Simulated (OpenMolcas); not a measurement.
# Run report: CH6Si, single-point calculation (part 1 of 2)

The run: single-point calculation of CH6Si. Method and program: CASPT2/ANO-R2, sfX2C (OpenMolcas 26.06).

The geometry comes from this level: PBE0-D4/def2-TZVP.

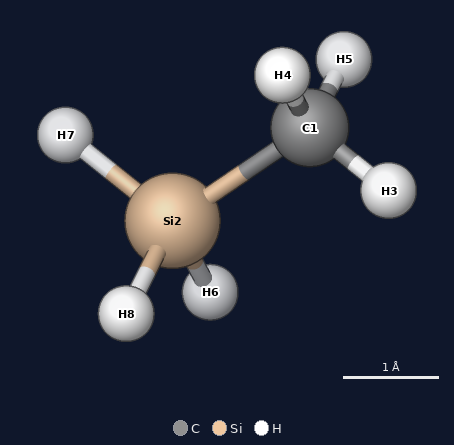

Figure 1. The structure (ball-and-stick view, seen at a tilt; atoms are numbered from 1 in the order of the input). Bond lengths as drawn: C–H 1.09 Å, C–Si 1.87 Å and H–Si 1.49 Å.

Input file
```
* CH6Si CASPT2

&GATEWAY
 Coord
 8
 angstrom
 C       -0.181500       0.239740      -0.940300
 Si       0.162420      -0.214550       0.841500
 H       -1.240470       0.112510      -1.175580
 H        0.395470      -0.391420      -1.619800
 H        0.086600       1.280720      -1.133860
 H       -0.624960       0.646220       1.765390
 H        1.605560      -0.040010       1.159870
 H       -0.203110      -1.633210       1.102780
 Basis = ANO-R2
 Group = NoSym
 RICD

&SEWARD

&RASSCF
 FileOrb = $CurrDir/step2.RasOrb
 Spin = 1
 Nactel = 2 0 0
 Inactive = 12
 Ras2 = 2
 NoQune
 OrbListing = Nothing
 OrbAppear = Compact

&CASPT2
 IPEA = 0
 Imaginary = 0.2
```

Machine: 1 thread of Intel Xeon @ 2.50GHz (Skylake/Cascade Lake), 160 GiB of memory available, shared host.

Command:
```bash
export MOLCAS_MEM=1860
pymolcas step3.input > step3.log
```

Output
```
--- Start Module: gateway ---

                                              &GATEWAY

                       available to each process: 1.9 GB of memory, 1 thread

++    Symmetry information:
      ---------------------

                    Character Table for C1

                             E
                    a        1  x, y, xy, Rz, z, xz, Ry, yz, Rx, I
--

++    Basis set information:
      ----------------------

      Basis set label: C.ANO-R...4S4P2D1F.

      Electronic valence basis set:
      ------------------
      Associated Effective Charge   6.000000 au
      Associated Actual Charge      6.000000 au
      Nuclear Model: Finite nucleus - Gaussian distribution
        Gaussian exponent, Xi/bohr**(-2):  6.80775E+08

      Shell  nPrim  nBasis  Cartesian Spherical Contaminant
         s      12       4        X
         p       7       4        X
         d       3       2                 X
         f       2       1                 X

      Basis set label: SI.ANO-R...5S4P3D1F.

      Electronic valence basis set:
      ------------------
      Associated Effective Charge  14.000000 au
      Associated Actual Charge     14.000000 au
      Nuclear Model: Finite nucleus - Gaussian distribution
        Gaussian exponent, Xi/bohr**(-2):  4.34677E+08

      Shell  nPrim  nBasis  Cartesian Spherical Contaminant
         s      16       5        X
         p      11       4        X
         d       7       3                 X
         f       5       1                 X

      Basis set label: H.ANO-R...3S2P1D.

      Electronic valence basis set:
      ------------------
      Associated Effective Charge   1.000000 au
      Associated Actual Charge      1.000000 au
      Nuclear Model: Finite nucleus - Gaussian distribution
        Gaussian exponent, Xi/bohr**(-2):  2.12482E+09

      Shell  nPrim  nBasis  Cartesian Spherical Contaminant
         s       7       3        X
         p       4       2        X
         d       2       1                 X
--

++    Molecular structure info:
      -------------------------

                    ************************************************
                    **** Cartesian Coordinates / bohr, angstrom ****
                    ************************************************

     Center  Label                x              y              z                     x              y              z
        1      C1              -0.342985       0.453043      -1.776909             -0.181500       0.239740      -0.940300
        2      SI2              0.306929      -0.405441       1.590205              0.162420      -0.214550       0.841500
        3      H3              -2.344149       0.212613      -2.221524             -1.240470       0.112510      -1.175580
        4      H4               0.747330      -0.739677      -3.060978              0.395470      -0.391420      -1.619800
        5      H5               0.163650       2.420210      -2.142685              0.086600       1.280720      -1.133860
        6      H6              -1.181003       1.221179       3.336104             -0.624960       0.646220       1.765390
        7      H7               3.034069      -0.075608       2.191837              1.605560      -0.040010       1.159870
        8      H8              -0.383822      -3.086320       2.083952             -0.203110      -1.633210       1.102780

                    ***************************************
                    *    InterNuclear Distances / bohr    *
                    ***************************************

               1 C1            2 SI2           3 H3            4 H4            5 H5            6 H6
    1 C1       0.000000
    2 SI2      3.535087        0.000000
    3 H3       2.064011        4.683960        0.000000
    4 H4       2.064025        4.683927        3.341972        0.000000
    5 H5       2.064029        4.683940        3.341969        3.341980        0.000000
    6 H6       5.237863        2.812116        5.766918        6.963195        5.767399        0.000000
    7 H7       5.237835        2.812124        6.963192        5.767341        5.766844        4.556077
    8 H8       5.237844        2.812123        5.767405        5.766849        6.963193        4.556086

               7 H7            8 H8
    7 H7       0.000000
    8 H8       4.556095        0.000000

                    *******************************************
                    *    InterNuclear Distances / angstrom    *
                    *******************************************

               1 C1            2 SI2           3 H3            4 H4            5 H5            6 H6
    1 C1       0.000000
    2 SI2      1.870687        0.000000
    3 H3       1.092228        2.478645        0.000000
    4 H4       1.092235        2.478627        1.768496        0.000000
    5 H5       1.092237        2.478634        1.768494        1.768500        0.000000
    6 H6       2.771758        1.488108        3.051721        3.684764        3.051976        0.000000
    7 H7       2.771743        1.488112        3.684763        3.051946        3.051682        2.410972
    8 H8       2.771748        1.488111        3.051979        3.051685        3.684763        2.410977

               7 H7            8 H8
    7 H7       0.000000
    8 H8       2.410982        0.000000

                    **************************************
                    *    Valence Bond Angles / degree    *
                    **************************************
                          Atom centers                 Phi
                      3 H3       1 C1       4 H4       108.11
                      3 H3       1 C1       5 H5       108.11
                      4 H4       1 C1       5 H5       108.11
                      6 H6       2 SI2      7 H7       108.21
                      6 H6       2 SI2      8 H8       108.21
                      7 H7       2 SI2      8 H8       108.21
--

            Nuclear Potential Energy             62.84865597 au

--- Stop Module: gateway /rc=_RC_ALL_IS_WELL_ ---
--- Module gateway spent 1 second ---

--- Start Module: seward ---

                                              &SEWARD

                       available to each process: 1.9 GB of memory, 1 thread

               SEWARD will generate:
                  Multipole Moment integrals up to order  2
                  Kinetic Energy integrals
                  Nuclear Attraction integrals (finite nuclei - Gaussian type)
                  One-Electron Hamiltonian integrals
                  Velocity integrals
                  Relativistic X2C integrals
                  Orbital angular momentum around (  0.0979  -0.1294   0.5074 )
                  Velocity quadrupole around (  0.0979  -0.1294   0.5074 )
                  Atomic mean-field integrals
                  RI decomposed two-electron repulsion integrals stored Cholesky style
                   - acCD auxiliary basis
                   - CD Threshold:   1.00E-04

                   Integrals are discarded if absolute value <: 1.00E-14
                   Integral cutoff threshold is set to       <: 1.00E-16

            Nuclear Potential Energy             62.84865597 au

      Basis set specifications :
      Symmetry species         a
      Basis functions          156

--- Stop Module: seward /rc=_RC_ALL_IS_WELL_ ---
--- Module seward spent 8 seconds ---

--- Start Module: rasscf ---

                                              &RASSCF

                       available to each process: 1.9 GB of memory, 1 thread

      Header of the ONEINT file:
      --------------------------

      OrdInt status: non-squared

      Cartesian coordinates in angstrom:
      -----------------------------------------------------
      No.  Label        X            Y            Z
      -----------------------------------------------------
       1   C1        -0.18150000   0.23974000  -0.94030000
       2   SI2        0.16242000  -0.21455000   0.84150000
       3   H3        -1.24047000   0.11251000  -1.17558000
       4   H4         0.39547000  -0.39142000  -1.61980000
       5   H5         0.08660000   1.28072000  -1.13386000
       6   H6        -0.62496000   0.64622000   1.76539000
       7   H7         1.60556000  -0.04001000   1.15987000
       8   H8        -0.20311000  -1.63321000   1.10278000
      -----------------------------------------------------
      Nuclear repulsion energy =   62.84865597

++    Wave function specifications:
      -----------------------------

      Number of closed shell electrons          24
      Number of electrons in active shells       2
      Max number of holes in RAS1 space          0
      Max nr of electrons in RAS3 space          0
      Number of inactive orbitals               12
      Number of active orbitals                  2
      Number of secondary orbitals             142
      Spin quantum number                      0.0
      State symmetry                             1
--

++    Orbital specifications:
      -----------------------

      Symmetry species                           1
                                                 a
      Frozen orbitals                            0
      Inactive orbitals                         12
      Active orbitals                            2
      RAS1 orbitals                              0
      RAS2 orbitals                              2
      RAS3 orbitals                              0
      Secondary orbitals                       142
      Deleted orbitals                           0
      Number of basis functions                156
--

++    CI expansion specifications:
      ----------------------------

      Number of CSFs                             3
      Number of spin combinations                3
      Number of determinants                     4
      Number of root(s) required                 1
      Root chosen for geometry opt.              1
      CI root used                               1

      highest root included in the CI            1
      max. size of the explicit Hamiltonian      3
--

++    Optimization specifications:
      ----------------------------

      RASSCF algorithm: LK RI/DF
      Maximum number of macro iterations       200
      Maximum number of SX iterations          100
      Threshold for RASSCF energy            1.000E-08
      Threshold for max MO rotation          1.000E-01
      Threshold for max BLB element          1.000E-04
      Level shift parameter                  5.000E-01
--

      The MO-coefficients are taken from the file:
      step2.RasOrb
      Title: RASSCF average (pseudo-natural) orbitals

      Total molecular charge    0.00

      ************************************************************************************************************************
      *                                            Wave function control section                                             *
      ************************************************************************************************************************

                                         RASSCF iterations: Energy and convergence statistics
                                         ----------------------------------------------------
```

The OpenMolcas run behind this (8 atoms in its input) took 27 s (wall time) on one thread of Intel Xeon Platinum 8259CL (Skylake/Cascade Lake). The machine was shared with other jobs.
